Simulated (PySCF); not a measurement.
## Geometry relaxation, with input and output: GeBH₅O₂

System: GeBH₅O₂, SMILES O[B](O)[GeH3].
Method: PBE0-D3(BJ)/def2-SVP geometry optimisation, gas phase (PySCF 2.14.0).

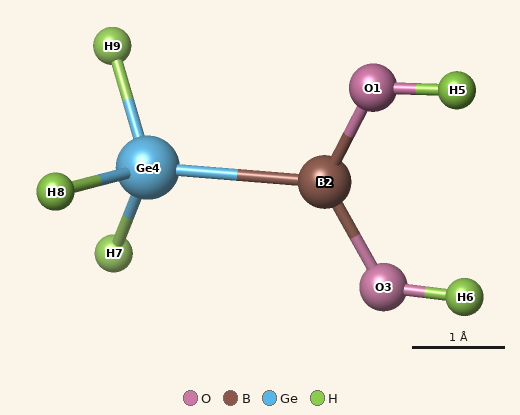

Fig. 1: The starting structure (ball-and-stick view, seen at a tilt; atoms are numbered from 1 in the order of the input). Sticks mark near contacts.

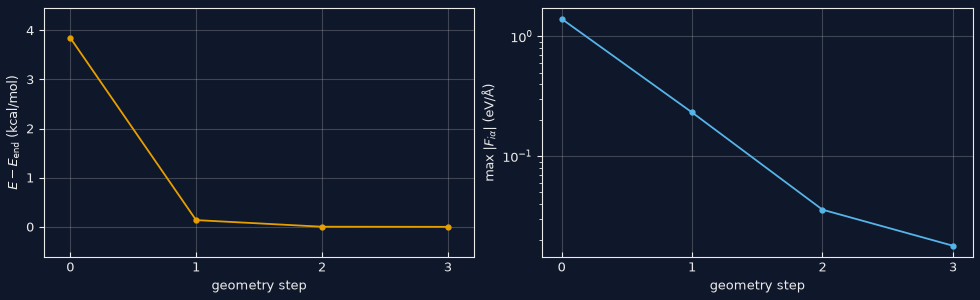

Fig. 2: Progress of the relaxation, step by step (steps are counted from 0).

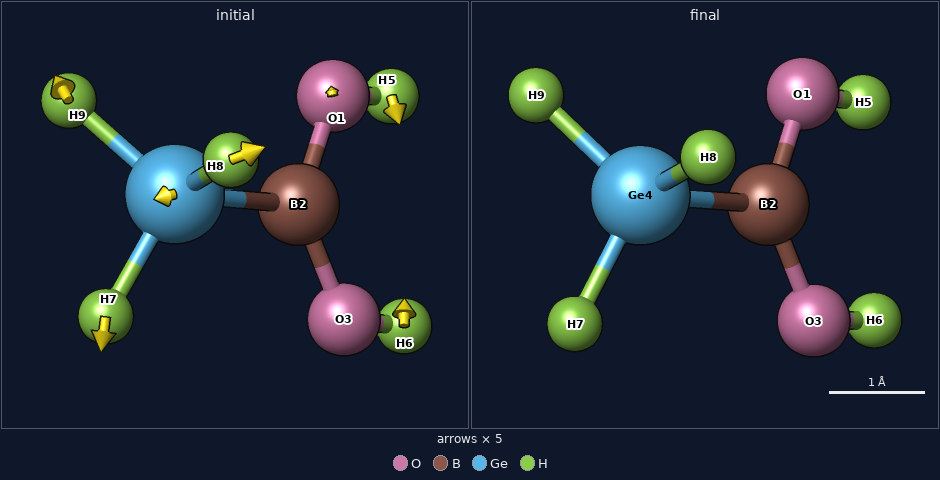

Fig. 3: Before (left) and after (right) the relaxation, at one scale (ball-and-stick view, seen at a tilt). The yellow arrows give the displacements, magnified 5 times. The atom that moves furthest after the best rigid fit is H8 (0.086 Å). By element the largest moves are H 0.086 Å, Ge 0.053 Å, O 0.023 Å, B 0.011 Å. Among the contacts that change: Ge4–H8 1.478 → 1.544 Å, Ge4–H7 1.503 → 1.541 Å, B2–Ge4 2.037 → 2.075 Å, O1–B2 1.334 → 1.360 Å. Among the angles that change: B2–O1–H5 120.5° → 115.2°, H7–Ge4–H9 103.0° → 107.9°, B2–Ge4–H8 115.7° → 110.9°. After 3 geometry steps the energy has fallen by 3.85 kcal/mol. Largest force component: 1.4 eV/Å at the start, 0.018 eV/Å at the end. (Atoms are counted from 1 in the order of the input.)

The input and output of the run follow.

Input:
```
{"job": {"xc": "PBE0", "basis": "def2-SVP", "d3": "d3bj", "grid": 2, "kind": "geom", "shake": 0.01}, "charge": 0, "multiplicity": 1}
O     -0.352253    -0.169690    -1.670643
B     -0.291982    -0.416369    -0.361292
O     -0.773802    -1.529844     0.221484
Ge     0.654943     0.951466     0.813458
H     -0.793857    -0.790450    -2.267274
H     -1.184266    -2.194905    -0.309580
H      0.270881     0.876297     2.264449
H      2.130763     0.867842     0.833768
H      0.383821     2.382506     0.467080
```

The first line tells a small driver script what to run in PySCF; the rest is the geometry in Å.

Launch command:
```bash
OMP_NUM_THREADS=1 python <driver script> task.json out
```

What the program printed:
```
step   0  E = -2254.54241673  max force = 0.027289
step   1  E = -2254.54833112  max force = 0.004517
step   2  E = -2254.54854579  max force = 0.000696
step   3  E = -2254.54854931  max force = 0.000348
optimisation converged
```

Trajectory as extended XYZ (Å, eV, eV/Å), 4 frames, from step=0 to step=3:
```
9
Properties=species:S:1:pos:R:3:forces:R:3 step=0 energy=-61349.22400
O    -0.3523   -0.1697   -1.6706   -0.0618   0.4375  -1.4032
B    -0.2920   -0.4164   -0.3613    0.0069  -0.3969   0.2428
O    -0.7738   -1.5298    0.2215    0.2309   0.2111   1.2192
Ge    0.6549    0.9515    0.8135   -0.5558   0.0387   0.1954
H    -0.7939   -0.7904   -2.2673    0.0824   0.0089   0.3342
H    -1.1843   -2.1949   -0.3096   -0.4173  -0.5946  -0.7352
H     0.2709    0.8763    2.2645   -0.3013  -0.2264   0.7357
H     2.1308    0.8678    0.8338    1.2844  -0.2713  -0.1595
H     0.3838    2.3825    0.4671   -0.2685   0.7930  -0.4295
9
Properties=species:S:1:pos:R:3:forces:R:3 step=1 energy=-61349.38494
O    -0.2662   -0.1036   -1.6541    0.0486   0.0226   0.2042
B    -0.2027   -0.3606   -0.3174    0.0259   0.1304  -0.0259
O    -0.7048   -1.4770    0.2730   -0.0262  -0.0636  -0.0691
Ge    0.7331    1.0458    0.9022    0.0368   0.1201   0.0970
H    -0.7047   -0.7866   -2.1726   -0.0387  -0.0627  -0.0880
H    -1.1150   -2.1116   -0.3302    0.0331   0.0564   0.0581
H     0.3068    0.9055    2.3923    0.0633   0.0089  -0.2322
H     2.2797    0.8859    0.8530   -0.1859   0.0142   0.0031
H     0.4199    2.5051    0.4599    0.0431  -0.2263   0.0528
9
Properties=species:S:1:pos:R:3:forces:R:3 step=2 energy=-61349.39078
O    -0.2639   -0.0982   -1.6466   -0.0096  -0.0263   0.0338
B    -0.2037   -0.3554   -0.3120    0.0098   0.0358  -0.0183
O    -0.7027   -1.4739    0.2768   -0.0124  -0.0290  -0.0135
Ge    0.7308    1.0439    0.9012    0.0161   0.0197   0.0083
H    -0.6970   -0.7806   -2.1742    0.0079   0.0093  -0.0079
H    -1.1127   -2.1073   -0.3253    0.0020   0.0066   0.0074
H     0.3096    0.9026    2.3772   -0.0010  -0.0068   0.0017
H     2.2665    0.8833    0.8491   -0.0117  -0.0044  -0.0038
H     0.4192    2.4886    0.4598   -0.0011  -0.0048  -0.0078
9
Properties=species:S:1:pos:R:3:forces:R:3 step=3 energy=-61349.39088
O    -0.2644   -0.0985   -1.6445    0.0028   0.0071   0.0027
B    -0.2042   -0.3544   -0.3102   -0.0078  -0.0088  -0.0179
O    -0.7035   -1.4751    0.2752   -0.0017  -0.0099   0.0149
Ge    0.7309    1.0450    0.9026    0.0004   0.0059   0.0026
H    -0.6947   -0.7810   -2.1741    0.0057   0.0063   0.0016
H    -1.1135   -2.1065   -0.3286    0.0011   0.0046   0.0003
H     0.3110    0.9026    2.3788   -0.0008  -0.0024   0.0022
H     2.2654    0.8824    0.8477    0.0020  -0.0036  -0.0022
H     0.4190    2.4885    0.4590   -0.0018   0.0009  -0.0043
```

Key numbers:

| quantity | value |
| --- | --- |
| outcome | converged |
| total energy | −2254.548549 hartree |
| dipole moment | 3.83 D |
| point group | C1 |
| hardware | 1 CPU thread, shared host |
| wall time | 19 s |
| peak memory | 0.5 GiB |

Hardware used: one thread of Arm Neoverse V1. The machine was shared with other jobs.
